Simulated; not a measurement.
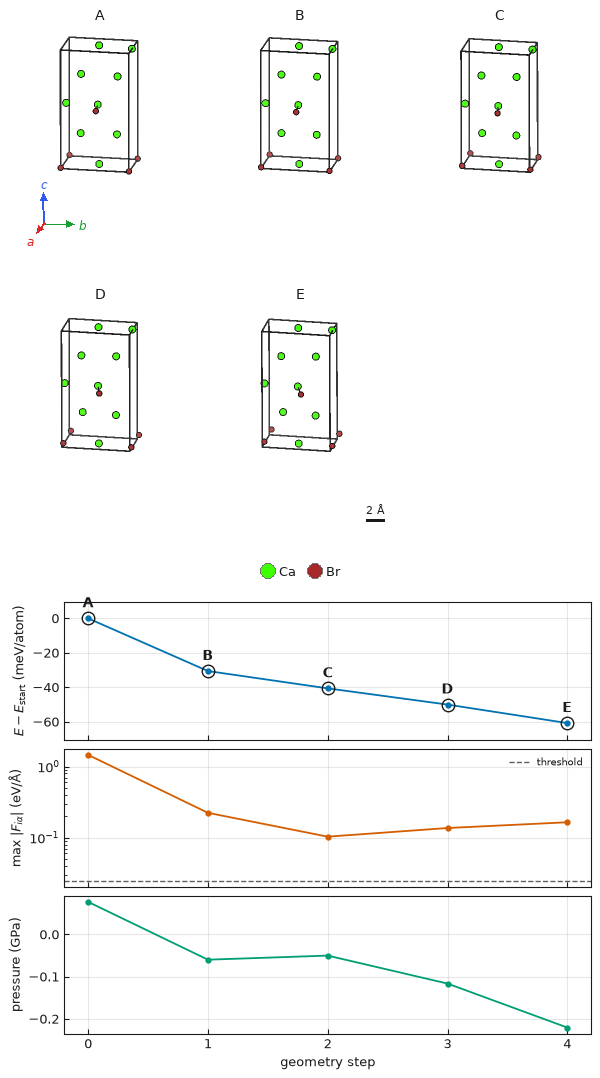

Frames of a relaxation of solid Ca$_{4}$Br (a generated structure, set up in P1) (coarse preliminary run), marked on the history of the run. A ball-and-stick model of the cell of the calculation, seen slightly off an axis.

Computed with DFT PBE, scalar-relativistic, plane waves, PAW.

Input
```yaml
crystal:
  lattice:
    - [0.0261308102, -0.0647075905, -5.52784698]
    - [3.8805487816, -6.7301927915, -0.0972398431]
    - [-11.8740385307, -6.8643644826, -0.0236996019]
  atoms:
    - { symbol: Ca, position: [0.5106315188, 0.2387885208, 0.7526354007] }
    - { symbol: Ca, position: [0.4908636937, 0.7612820663, 0.2566204841] }
    - { symbol: Ca, position: [0.5032565016, 0.5020599781, 1.000657139] }
    - { symbol: Ca, position: [0.5024337372, 0.0179211607, 0.5008113054] }
    - { symbol: Ca, position: [0.4821185268, 0.7681238411, 0.7438646495] }
    - { symbol: Ca, position: [0.4609543872, 0.2256287889, 0.2478342056] }
    - { symbol: Ca, position: [0.5168402247, -0.0167613667, -0.0119395585] }
    - { symbol: Ca, position: [0.5361098769, 0.4854265708, 0.5041472956] }
    - { symbol: Br, position: [0.0043554513, 0.0017216364, 0.0066621191] }
    - { symbol: Br, position: [-0.0075639183, 0.5158088036, 0.4987069595] }
basis:
  ecutwfc: 420
kpoints:
  mp_grid: { grid: [4, 4, 2] }
hamiltonian:
  xc: pbe
scf:
  occupations: { method: gaussian, width: 0.2 }
  lower_state_search: "off"
output:
  forces: true
  stress: true
  eigenvalues: true
relax:
  adjacent_minimum: "off"
  f_tol: 0.025
  max_steps: 60
  cell: { stress_tol: 0.25 }
```

Run as
```bash
dft run input.yaml --threads 1 --pin off --max-ram 2048MiB --backend cpu --events-out ev --progress --plain --runs-dir out
```

**What happens along the run?**

The run was cut off at its time limit before the relaxation converged, so the last structure is only a point on the way. After 4 geometry steps the energy has fallen by 60.7 meV per atom. Largest force component: 1.5 eV/Å at the start, 0.16 eV/Å at the end. The pressure goes from 0.08 to −0.22 GPa. The largest move relative to the cell is that of Br10, 0.65 Å along [3 3 −1]. Largest moves by element: Br 0.65 Å, Ca 0.44 Å. Cell: a 5.528 → 5.381 Å (−2.7 %), b 7.769 → 7.770 Å (0.0 %), c 13.715 → 13.383 Å (−2.4 %), α 89.9° → 90.2°, β 89.8° → 89.1°, γ 88.6° → 85.2°. Volume −5.3 %. Among the contacts that change: Ca8–Br10 2.540 → 2.813 Å, Ca8–Br10 (another image) 3.010 → 2.789 Å, Ca7–Br9 2.715 → 2.812 Å, Ca7–Br9 (another image) 2.844 → 2.797 Å. Bond angles that change, for instance: Ca8–Br10–Ca8 169.7° → 147.7°, Br10–Ca8–Br10 169.7° → 147.7°, Ca7–Br9–Ca7 167.9° → 147.2°. The space group stays P1 (No. 1). The run took 5.1 min on 1 thread of Arm Neoverse V2, on a shared host, peak memory 0.85 GiB. From step 0 to 1: Br10 moves most (0.19 Å), volume −1.3 %, energy −30.6 meV per atom. From step 1 to 2: Br9 moves most (0.18 Å), volume −1.4 %, energy −10.0 meV per atom. From step 2 to 3: Br9 moves most (0.19 Å), volume −1.3 %, energy −9.4 meV per atom. From step 3 to 4: Br9 moves most (0.19 Å), volume −1.4 %, energy −10.7 meV per atom.

```json
{"step": "0", "E − E(0), meV/atom": "0.00", "largest force component, eV/Å": "1.4584", "pressure, GPa": "0.08", "volume, Å³/atom": "58.891"}
{"step": "1", "E − E(0), meV/atom": "-30.56", "largest force component, eV/Å": "0.2237", "pressure, GPa": "-0.06", "volume, Å³/atom": "58.112"}
{"step": "2", "E − E(0), meV/atom": "-40.61", "largest force component, eV/Å": "0.1034", "pressure, GPa": "-0.05", "volume, Å³/atom": "57.278"}
{"step": "3", "E − E(0), meV/atom": "-50.01", "largest force component, eV/Å": "0.1368", "pressure, GPa": "-0.12", "volume, Å³/atom": "56.554"}
{"step": "4", "E − E(0), meV/atom": "-60.74", "largest force component, eV/Å": "0.1648", "pressure, GPa": "-0.22", "volume, Å³/atom": "55.745"}
```
